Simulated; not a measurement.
# Molecular dynamics, with input and output: SnNH$_{6}$Br (part 1 of 3)

- system: SnNH$_{6}$Br
- method: RHF/def2-SVP

It belongs to a series of runs on one base structure; here: dynamics from the highest image of the converged band. Figures and captions count atoms from 1; the log counts them from 0 in places.

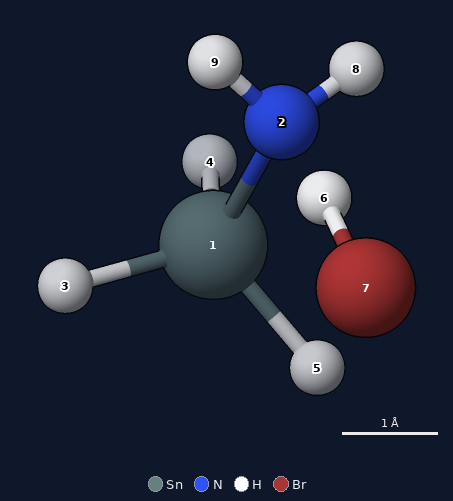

The starting structure (ball-and-stick view, seen at an oblique angle; atoms are numbered from 1 in the order of the input). Sticks mark near contacts.

Summary:

```csv
quantity,value
outcome,finished
mean temperature over the second half,94 K
trajectory,"200 steps, 100 fs"
ensemble,nve
temperature in the input,100.0 K
time step,0.5 fs
potential energy (last step),−77370.6996 eV
mean-field energy (last step),−77370.6996 eV
largest force (length of the vector) (last step),0.715 eV/Å
hardware,"2 threads of Arm Neoverse V1, 24 GiB of memory available, shared host"
wall time,6 min (CPU time 10 min)
peak memory,0.23 GiB
```

So short a trajectory is not equilibrated.

Input file:
```yaml
crystal:
  periodic: [false, false, false]
  atoms:
    - { symbol: Sn, position_ang: [-1.122385, -0.614372, -0.256111] }
    - { symbol: "N", position_ang: [0.724814, -0.072053, 0.573868] }
    - { symbol: H, position_ang: [-0.72756, -1.393124, -1.713082] }
    - { symbol: H, position_ang: [-1.886049, -1.673965, 0.843683] }
    - { symbol: H, position_ang: [-1.990993, 0.827576, -0.449198] }
    - { symbol: H, position_ang: [1.214759, 1.133411, -0.103813] }
    - { symbol: Br, position_ang: [1.657553, 2.418153, -0.904345] }
    - { symbol: H, position_ang: [0.688778, 0.145174, 1.557723] }
    - { symbol: H, position_ang: [1.441184, -0.770899, 0.451374] }
basis:
  gaussian: { orbitals: def2-SVP }
hamiltonian:
  xc: hf
md:
  timestep: 0.5
  n_steps: 200
  ensemble: nve
  temperature: 100.0
  initial_velocities: maxwell_boltzmann
  seed: 10506
```

Run as:
```bash
dft run input.yaml --threads 2 --pin off --max-ram 3072MiB --backend cpu --events-out ev --progress --plain --runs-dir out
```

What the program printed:
```
Engine: dft, aarch64-unknown-linux-gnu
Functional definition: HF
  exchange = exact_x
  correlation = 0
1184 factors; integrals over basis functions are off by at most 3.6e-4 eV
mean field evaluation 1: about -77368.8386 eV, gradient 2.6e1 eV
mean field evaluation 2: about -77368.9099 eV, gradient 2.6e1 eV
mean field evaluation 4: about -77370.6992 eV, gradient 2.7e0 eV
mean field evaluation 8: about -77370.7260 eV, gradient 2.2e-4 eV
mean field -77370.72601336 eV, -2843.3217372292 hartree, gradient 1.3e-5 eV, S^2 0.000000; 0 other end points of the search recorded, 0 dependent functions left out
the calculation of the forces begins
reference -77370.72601336 eV, -2843.3217372292 hartree; 35, 35 occupied and 67, 67 virtual orbitals, 1184 factors
md step     0: t =     0.00 fs  T =   100.0 K  F+E_penalty+E_count = -77370.72601336 eV  E_kin = 0.090482 eV  conserved = -77370.63553136 eV  (32 SCF iters)
these checks for a lower state are left out or cut short: starts, cluster_reference, orbital_swaps, neighbouring_geometries, increment
1184 factors; integrals over basis functions are off by at most 3.5e-4 eV
mean field evaluation 16: about -77370.7241 eV, gradient 1.1e-5 eV
mean field -77370.72412266 eV, -2843.3216677472 hartree, gradient 1.4e-5 eV, S^2 0.000000; 0 other end points of the search recorded, 0 dependent functions left out
the calculation of the forces begins
reference -77370.72412266 eV, -2843.3216677472 hartree; 35, 35 occupied and 67, 67 virtual orbitals, 1184 factors
md step     1: t =     0.50 fs  T =    97.9 K  F+E_penalty+E_count = -77370.72412266 eV  E_kin = 0.088617 eV  conserved = -77370.63550585 eV  (25 SCF iters)
[... from here on the SCF iterations and repeated set-up lines of each step are left out, up to the last step ...]
md step     2: t =     1.00 fs  T =    93.0 K  F+E_penalty+E_count = -77370.71955643 eV  E_kin = 0.084117 eV  conserved = -77370.63543896 eV  (25 SCF iters)
md step     3: t =     1.50 fs  T =    86.2 K  F+E_penalty+E_count = -77370.71335623 eV  E_kin = 0.077999 eV  conserved = -77370.63535732 eV  (25 SCF iters)
md step     4: t =     2.00 fs  T =    79.0 K  F+E_penalty+E_count = -77370.70679009 eV  E_kin = 0.071496 eV  conserved = -77370.63529394 eV  (25 SCF iters)
md step     5: t =     2.50 fs  T =    72.5 K  F+E_penalty+E_count = -77370.70084720 eV  E_kin = 0.065577 eV  conserved = -77370.63526992 eV  (25 SCF iters)
md step     6: t =     3.00 fs  T =    67.0 K  F+E_penalty+E_count = -77370.69591500 eV  E_kin = 0.060632 eV  conserved = -77370.63528270 eV  (25 SCF iters)
md step     7: t =     3.50 fs  T =    62.4 K  F+E_penalty+E_count = -77370.69181420 eV  E_kin = 0.056504 eV  conserved = -77370.63530977 eV  (26 SCF iters)
md step     8: t =     4.00 fs  T =    58.4 K  F+E_penalty+E_count = -77370.68813762 eV  E_kin = 0.052813 eV  conserved = -77370.63532451 eV  (26 SCF iters)
md step     9: t =     4.50 fs  T =    54.5 K  F+E_penalty+E_count = -77370.68465668 eV  E_kin = 0.049344 eV  conserved = -77370.63531227 eV  (26 SCF iters)
md step    10: t =     5.00 fs  T =    51.1 K  F+E_penalty+E_count = -77370.68155217 eV  E_kin = 0.046276 eV  conserved = -77370.63527648 eV  (25 SCF iters)
md step    11: t =     5.50 fs  T =    48.8 K  F+E_penalty+E_count = -77370.67936864 eV  E_kin = 0.044134 eV  conserved = -77370.63523432 eV  (25 SCF iters)
md step    12: t =     6.00 fs  T =    48.1 K  F+E_penalty+E_count = -77370.67875363 eV  E_kin = 0.043547 eV  conserved = -77370.63520680 eV  (25 SCF iters)
md step    13: t =     6.50 fs  T =    49.6 K  F+E_penalty+E_count = -77370.68013044 eV  E_kin = 0.044921 eV  conserved = -77370.63520952 eV  (25 SCF iters)
md step    14: t =     7.00 fs  T =    53.3 K  F+E_penalty+E_count = -77370.68345156 eV  E_kin = 0.048205 eV  conserved = -77370.63524692 eV  (25 SCF iters)
md step    15: t =     7.50 fs  T =    58.4 K  F+E_penalty+E_count = -77370.68812846 eV  E_kin = 0.052818 eV  conserved = -77370.63531036 eV  (25 SCF iters)
md step    16: t =     8.00 fs  T =    63.9 K  F+E_penalty+E_count = -77370.69316780 eV  E_kin = 0.057787 eV  conserved = -77370.63538045 eV  (26 SCF iters)
md step    17: t =     8.50 fs  T =    68.6 K  F+E_penalty+E_count = -77370.69747777 eV  E_kin = 0.062045 eV  conserved = -77370.63543309 eV  (26 SCF iters)
md step    18: t =     9.00 fs  T =    71.6 K  F+E_penalty+E_count = -77370.70024472 eV  E_kin = 0.064796 eV  conserved = -77370.63544882 eV  (27 SCF iters)
md step    19: t =     9.50 fs  T =    72.7 K  F+E_penalty+E_count = -77370.70123181 eV  E_kin = 0.065809 eV  conserved = -77370.63542260 eV  (26 SCF iters)
md step    20: t =    10.00 fs  T =    72.4 K  F+E_penalty+E_count = -77370.70085111 eV  E_kin = 0.065483 eV  conserved = -77370.63536844 eV  (26 SCF iters)
md step    21: t =    10.50 fs  T =    71.4 K  F+E_penalty+E_count = -77370.69994277 eV  E_kin = 0.064629 eV  conserved = -77370.63531406 eV  (26 SCF iters)
md step    22: t =    11.00 fs  T =    70.8 K  F+E_penalty+E_count = -77370.69934897 eV  E_kin = 0.064063 eV  conserved = -77370.63528606 eV  (25 SCF iters)
md step    23: t =    11.50 fs  T =    71.0 K  F+E_penalty+E_count = -77370.69950785 eV  E_kin = 0.064214 eV  conserved = -77370.63529428 eV  (25 SCF iters)
md step    24: t =    12.00 fs  T =    71.8 K  F+E_penalty+E_count = -77370.70030020 eV  E_kin = 0.064973 eV  conserved = -77370.63532744 eV  (33 SCF iters)
md step    25: t =    12.50 fs  T =    72.8 K  F+E_penalty+E_count = -77370.70122179 eV  E_kin = 0.065861 eV  conserved = -77370.63536116 eV  (25 SCF iters)
md step    26: t =    13.00 fs  T =    73.4 K  F+E_penalty+E_count = -77370.70175254 eV  E_kin = 0.066379 eV  conserved = -77370.63537398 eV  (25 SCF iters)
md step    27: t =    13.50 fs  T =    73.3 K  F+E_penalty+E_count = -77370.70168729 eV  E_kin = 0.066329 eV  conserved = -77370.63535857 eV  (25 SCF iters)
md step    28: t =    14.00 fs  T =    72.9 K  F+E_penalty+E_count = -77370.70125504 eV  E_kin = 0.065932 eV  conserved = -77370.63532312 eV  (25 SCF iters)
md step    29: t =    14.50 fs  T =    72.6 K  F+E_penalty+E_count = -77370.70099819 eV  E_kin = 0.065713 eV  conserved = -77370.63528507 eV  (25 SCF iters)
md step    30: t =    15.00 fs  T =    73.2 K  F+E_penalty+E_count = -77370.70150320 eV  E_kin = 0.066241 eV  conserved = -77370.63526250 eV  (25 SCF iters)
md step    31: t =    15.50 fs  T =    75.0 K  F+E_penalty+E_count = -77370.70311735 eV  E_kin = 0.067850 eV  conserved = -77370.63526688 eV  (25 SCF iters)
md step    32: t =    16.00 fs  T =    77.9 K  F+E_penalty+E_count = -77370.70576633 eV  E_kin = 0.070467 eV  conserved = -77370.63529929 eV  (25 SCF iters)
md step    33: t =    16.50 fs  T =    81.3 K  F+E_penalty+E_count = -77370.70893794 eV  E_kin = 0.073588 eV  conserved = -77370.63534960 eV  (25 SCF iters)
md step    34: t =    17.00 fs  T =    84.5 K  F+E_penalty+E_count = -77370.71184344 eV  E_kin = 0.076444 eV  conserved = -77370.63539930 eV  (25 SCF iters)
md step    35: t =    17.50 fs  T =    86.5 K  F+E_penalty+E_count = -77370.71370969 eV  E_kin = 0.078282 eV  conserved = -77370.63542779 eV  (25 SCF iters)
md step    36: t =    18.00 fs  T =    87.0 K  F+E_penalty+E_count = -77370.71409890 eV  E_kin = 0.078677 eV  conserved = -77370.63542156 eV  (25 SCF iters)
md step    37: t =    18.50 fs  T =    85.9 K  F+E_penalty+E_count = -77370.71311358 eV  E_kin = 0.077731 eV  conserved = -77370.63538229 eV  (25 SCF iters)
md step    38: t =    19.00 fs  T =    84.0 K  F+E_penalty+E_count = -77370.71136270 eV  E_kin = 0.076034 eV  conserved = -77370.63532895 eV  (25 SCF iters)
md step    39: t =    19.50 fs  T =    82.2 K  F+E_penalty+E_count = -77370.70966643 eV  E_kin = 0.074377 eV  conserved = -77370.63528918 eV  (26 SCF iters)
md step    40: t =    20.00 fs  T =    81.1 K  F+E_penalty+E_count = -77370.70863329 eV  E_kin = 0.073350 eV  conserved = -77370.63528351 eV  (24 SCF iters)
md step    41: t =    20.50 fs  T =    80.7 K  F+E_penalty+E_count = -77370.70834923 eV  E_kin = 0.073037 eV  conserved = -77370.63531241 eV  (25 SCF iters)
md step    42: t =    21.00 fs  T =    80.7 K  F+E_penalty+E_count = -77370.70837050 eV  E_kin = 0.073014 eV  conserved = -77370.63535626 eV  (25 SCF iters)
md step    43: t =    21.50 fs  T =    80.3 K  F+E_penalty+E_count = -77370.70802135 eV  E_kin = 0.072633 eV  conserved = -77370.63538812 eV  (25 SCF iters)
md step    44: t =    22.00 fs  T =    78.9 K  F+E_penalty+E_count = -77370.70680572 eV  E_kin = 0.071416 eV  conserved = -77370.63538971 eV  (25 SCF iters)
md step    45: t =    22.50 fs  T =    76.6 K  F+E_penalty+E_count = -77370.70469313 eV  E_kin = 0.069334 eV  conserved = -77370.63535940 eV  (25 SCF iters)
md step    46: t =    23.00 fs  T =    73.9 K  F+E_penalty+E_count = -77370.70214673 eV  E_kin = 0.066836 eV  conserved = -77370.63531112 eV  (25 SCF iters)
md step    47: t =    23.50 fs  T =    71.4 K  F+E_penalty+E_count = -77370.69991434 eV  E_kin = 0.064649 eV  conserved = -77370.63526527 eV  (24 SCF iters)
md step    48: t =    24.00 fs  T =    70.1 K  F+E_penalty+E_count = -77370.69871114 eV  E_kin = 0.063471 eV  conserved = -77370.63523973 eV  (24 SCF iters)
md step    49: t =    24.50 fs  T =    70.4 K  F+E_penalty+E_count = -77370.69893837 eV  E_kin = 0.063695 eV  conserved = -77370.63524378 eV  (24 SCF iters)
md step    50: t =    25.00 fs  T =    72.1 K  F+E_penalty+E_count = -77370.70054138 eV  E_kin = 0.065268 eV  conserved = -77370.63527360 eV  (25 SCF iters)
md step    51: t =    25.50 fs  T =    74.9 K  F+E_penalty+E_count = -77370.70305913 eV  E_kin = 0.067743 eV  conserved = -77370.63531585 eV  (34 SCF iters)
md step    52: t =    26.00 fs  T =    77.9 K  F+E_penalty+E_count = -77370.70583947 eV  E_kin = 0.070489 eV  conserved = -77370.63535091 eV  (26 SCF iters)
md step    53: t =    26.50 fs  T =    80.7 K  F+E_penalty+E_count = -77370.70834639 eV  E_kin = 0.072985 eV  conserved = -77370.63536144 eV  (26 SCF iters)
md step    54: t =    27.00 fs  T =    83.0 K  F+E_penalty+E_count = -77370.71042578 eV  E_kin = 0.075084 eV  conserved = -77370.63534175 eV  (26 SCF iters)
md step    55: t =    27.50 fs  T =    85.2 K  F+E_penalty+E_count = -77370.71238661 eV  E_kin = 0.077083 eV  conserved = -77370.63530334 eV  (26 SCF iters)
md step    56: t =    28.00 fs  T =    87.9 K  F+E_penalty+E_count = -77370.71481989 eV  E_kin = 0.079549 eV  conserved = -77370.63527068 eV  (27 SCF iters)
md step    57: t =    28.50 fs  T =    91.7 K  F+E_penalty+E_count = -77370.71822054 eV  E_kin = 0.082952 eV  conserved = -77370.63526828 eV  (26 SCF iters)
md step    58: t =    29.00 fs  T =    96.5 K  F+E_penalty+E_count = -77370.72261667 eV  E_kin = 0.087312 eV  conserved = -77370.63530484 eV  (25 SCF iters)
md step    59: t =    29.50 fs  T =   101.8 K  F+E_penalty+E_count = -77370.72743944 eV  E_kin = 0.092072 eV  conserved = -77370.63536711 eV  (25 SCF iters)
md step    60: t =    30.00 fs  T =   106.4 K  F+E_penalty+E_count = -77370.73172521 eV  E_kin = 0.096298 eV  conserved = -77370.63542754 eV  (25 SCF iters)
md step    61: t =    30.50 fs  T =   109.5 K  F+E_penalty+E_count = -77370.73453401 eV  E_kin = 0.099074 eV  conserved = -77370.63546048 eV  (26 SCF iters)
md step    62: t =    31.00 fs  T =   110.4 K  F+E_penalty+E_count = -77370.73534637 eV  E_kin = 0.099892 eV  conserved = -77370.63545453 eV  (26 SCF iters)
md step    63: t =    31.50 fs  T =   109.2 K  F+E_penalty+E_count = -77370.73424623 eV  E_kin = 0.098831 eV  conserved = -77370.63541531 eV  (26 SCF iters)
md step    64: t =    32.00 fs  T =   106.6 K  F+E_penalty+E_count = -77370.73183997 eV  E_kin = 0.096480 eV  conserved = -77370.63536001 eV  (26 SCF iters)
md step    65: t =    32.50 fs  T =   103.5 K  F+E_penalty+E_count = -77370.72899058 eV  E_kin = 0.093682 eV  conserved = -77370.63530891 eV  (25 SCF iters)
md step    66: t =    33.00 fs  T =   100.8 K  F+E_penalty+E_count = -77370.72649982 eV  E_kin = 0.091222 eV  conserved = -77370.63527772 eV  (25 SCF iters)
md step    67: t =    33.50 fs  T =    99.0 K  F+E_penalty+E_count = -77370.72485960 eV  E_kin = 0.089587 eV  conserved = -77370.63527294 eV  (25 SCF iters)
md step    68: t =    34.00 fs  T =    98.2 K  F+E_penalty+E_count = -77370.72414979 eV  E_kin = 0.088860 eV  conserved = -77370.63529009 eV  (26 SCF iters)
md step    69: t =    34.50 fs  T =    98.1 K  F+E_penalty+E_count = -77370.72410926 eV  E_kin = 0.088794 eV  conserved = -77370.63531567 eV  (26 SCF iters)
md step    70: t =    35.00 fs  T =    98.4 K  F+E_penalty+E_count = -77370.72435046 eV  E_kin = 0.089018 eV  conserved = -77370.63533208 eV  (26 SCF iters)
md step    71: t =    35.50 fs  T =    98.7 K  F+E_penalty+E_count = -77370.72463242 eV  E_kin = 0.089306 eV  conserved = -77370.63532606 eV  (26 SCF iters)
md step    72: t =    36.00 fs  T =    99.2 K  F+E_penalty+E_count = -77370.72506093 eV  E_kin = 0.089764 eV  conserved = -77370.63529711 eV  (26 SCF iters)
md step    73: t =    36.50 fs  T =   100.4 K  F+E_penalty+E_count = -77370.72608890 eV  E_kin = 0.090828 eV  conserved = -77370.63526062 eV  (26 SCF iters)
md step    74: t =    37.00 fs  T =   102.8 K  F+E_penalty+E_count = -77370.72827428 eV  E_kin = 0.093033 eV  conserved = -77370.63524147 eV  (25 SCF iters)
md step    75: t =    37.50 fs  T =   106.8 K  F+E_penalty+E_count = -77370.73189910 eV  E_kin = 0.096640 eV  conserved = -77370.63525940 eV  (25 SCF iters)
md step    76: t =    38.00 fs  T =   112.0 K  F+E_penalty+E_count = -77370.73667153 eV  E_kin = 0.101356 eV  conserved = -77370.63531558 eV  (24 SCF iters)
md step    77: t =    38.50 fs  T =   117.5 K  F+E_penalty+E_count = -77370.74171272 eV  E_kin = 0.106323 eV  conserved = -77370.63539014 eV  (26 SCF iters)
md step    78: t =    39.00 fs  T =   122.0 K  F+E_penalty+E_count = -77370.74586160 eV  E_kin = 0.110408 eV  conserved = -77370.63545320 eV  (34 SCF iters)
md step    79: t =    39.50 fs  T =   124.5 K  F+E_penalty+E_count = -77370.74813270 eV  E_kin = 0.112652 eV  conserved = -77370.63548117 eV  (26 SCF iters)
md step    80: t =    40.00 fs  T =   124.5 K  F+E_penalty+E_count = -77370.74808337 eV  E_kin = 0.112616 eV  conserved = -77370.63546696 eV  (26 SCF iters)
md step    81: t =    40.50 fs  T =   122.1 K  F+E_penalty+E_count = -77370.74592894 eV  E_kin = 0.110508 eV  conserved = -77370.63542050 eV  (26 SCF iters)
md step    82: t =    41.00 fs  T =   118.3 K  F+E_penalty+E_count = -77370.74239383 eV  E_kin = 0.107032 eV  conserved = -77370.63536144 eV  (26 SCF iters)
md step    83: t =    41.50 fs  T =   113.9 K  F+E_penalty+E_count = -77370.73840408 eV  E_kin = 0.103093 eV  conserved = -77370.63531061 eV  (26 SCF iters)
md step    84: t =    42.00 fs  T =   109.9 K  F+E_penalty+E_count = -77370.73476067 eV  E_kin = 0.099478 eV  conserved = -77370.63528234 eV  (25 SCF iters)
md step    85: t =    42.50 fs  T =   106.8 K  F+E_penalty+E_count = -77370.73191246 eV  E_kin = 0.096632 eV  conserved = -77370.63528054 eV  (25 SCF iters)
md step    86: t =    43.00 fs  T =   104.6 K  F+E_penalty+E_count = -77370.72989645 eV  E_kin = 0.094599 eV  conserved = -77370.63529743 eV  (25 SCF iters)
md step    87: t =    43.50 fs  T =   102.9 K  F+E_penalty+E_count = -77370.72846010 eV  E_kin = 0.093143 eV  conserved = -77370.63531699 eV  (26 SCF iters)
md step    88: t =    44.00 fs  T =   101.7 K  F+E_penalty+E_count = -77370.72731458 eV  E_kin = 0.091993 eV  conserved = -77370.63532134 eV  (26 SCF iters)
md step    89: t =    44.50 fs  T =   100.7 K  F+E_penalty+E_count = -77370.72640960 eV  E_kin = 0.091109 eV  conserved = -77370.63530074 eV  (26 SCF iters)
md step    90: t =    45.00 fs  T =   100.4 K  F+E_penalty+E_count = -77370.72607947 eV  E_kin = 0.090818 eV  conserved = -77370.63526116 eV  (26 SCF iters)
md step    91: t =    45.50 fs  T =   101.4 K  F+E_penalty+E_count = -77370.72694443 eV  E_kin = 0.091721 eV  conserved = -77370.63522384 eV  (25 SCF iters)
md step    92: t =    46.00 fs  T =   104.3 K  F+E_penalty+E_count = -77370.72957649 eV  E_kin = 0.094361 eV  conserved = -77370.63521529 eV  (26 SCF iters)
md step    93: t =    46.50 fs  T =   109.2 K  F+E_penalty+E_count = -77370.73409649 eV  E_kin = 0.098846 eV  conserved = -77370.63525011 eV  (24 SCF iters)
md step    94: t =    47.00 fs  T =   115.6 K  F+E_penalty+E_count = -77370.73995459 eV  E_kin = 0.104634 eV  conserved = -77370.63532057 eV  (26 SCF iters)
md step    95: t =    47.50 fs  T =   122.3 K  F+E_penalty+E_count = -77370.74604950 eV  E_kin = 0.110649 eV  conserved = -77370.63540046 eV  (25 SCF iters)
md step    96: t =    48.00 fs  T =   127.8 K  F+E_penalty+E_count = -77370.75112974 eV  E_kin = 0.115670 eV  conserved = -77370.63546011 eV  (25 SCF iters)
md step    97: t =    48.50 fs  T =   131.3 K  F+E_penalty+E_count = -77370.75425313 eV  E_kin = 0.118772 eV  conserved = -77370.63548102 eV  (25 SCF iters)
md step    98: t =    49.00 fs  T =   132.2 K  F+E_penalty+E_count = -77370.75507856 eV  E_kin = 0.119616 eV  conserved = -77370.63546218 eV  (25 SCF iters)
md step    99: t =    49.50 fs  T =   130.9 K  F+E_penalty+E_count = -77370.75388999 eV  E_kin = 0.118473 eV  conserved = -77370.63541671 eV  (25 SCF iters)
md step   100: t =    50.00 fs  T =   128.2 K  F+E_penalty+E_count = -77370.75139577 eV  E_kin = 0.116031 eV  conserved = -77370.63536428 eV  (25 SCF iters)
md step   101: t =    50.50 fs  T =   125.0 K  F+E_penalty+E_count = -77370.74842043 eV  E_kin = 0.113097 eV  conserved = -77370.63532331 eV  (26 SCF iters)
md step   102: t =    51.00 fs  T =   121.9 K  F+E_penalty+E_count = -77370.74561306 eV  E_kin = 0.110308 eV  conserved = -77370.63530515 eV  (25 SCF iters)
md step   103: t =    51.50 fs  T =   119.3 K  F+E_penalty+E_count = -77370.74326676 eV  E_kin = 0.107956 eV  conserved = -77370.63531074 eV  (25 SCF iters)
md step   104: t =    52.00 fs  T =   117.1 K  F+E_penalty+E_count = -77370.74130312 eV  E_kin = 0.105973 eV  conserved = -77370.63533057 eV  (26 SCF iters)
```
